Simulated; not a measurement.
# Layer-resolved density of states of Rh(110)

The density of states of Rh(110), projected onto the atoms of each layer (LDA, 10 × 14 k-points in the plane). Symbols along the top name the layers, the dashed line is the Fermi level. The brightest or darkest 1 % of values share one colour.

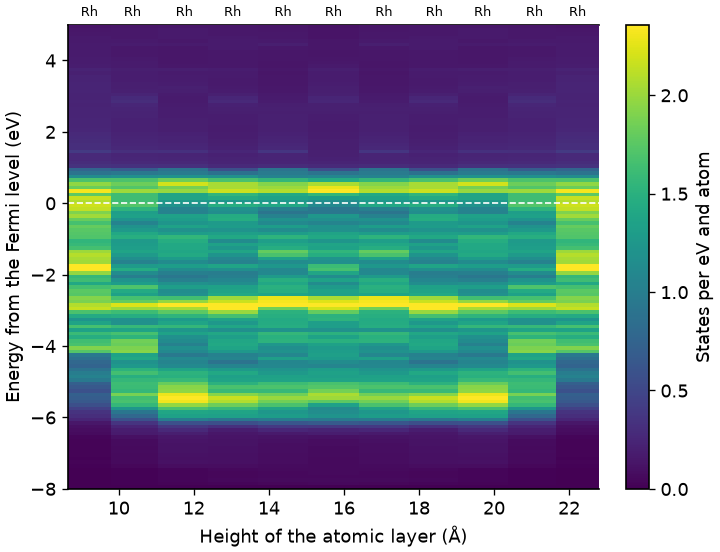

Within 1 eV of the Fermi level the lowest layer holds 1.76 states per eV and atom, the topmost 1.76 and the middle one 1.33. Of the filled states down to −8 eV, those at the surface spread less (root-mean-square width 1.57 eV) than those in the middle (1.76 eV), as atoms with fewer neighbours have narrower bands.

Values given without a source come from calculations.

Measured cost: 3.7 min on 4 threads of Intel Xeon Platinum 8259CL at 2.50GHz (Skylake/Cascade Lake), shared host (SCF, bands and DOS, LDA, Rh, 11 atoms, k-mesh 10×14×1, cutoff 420 eV).
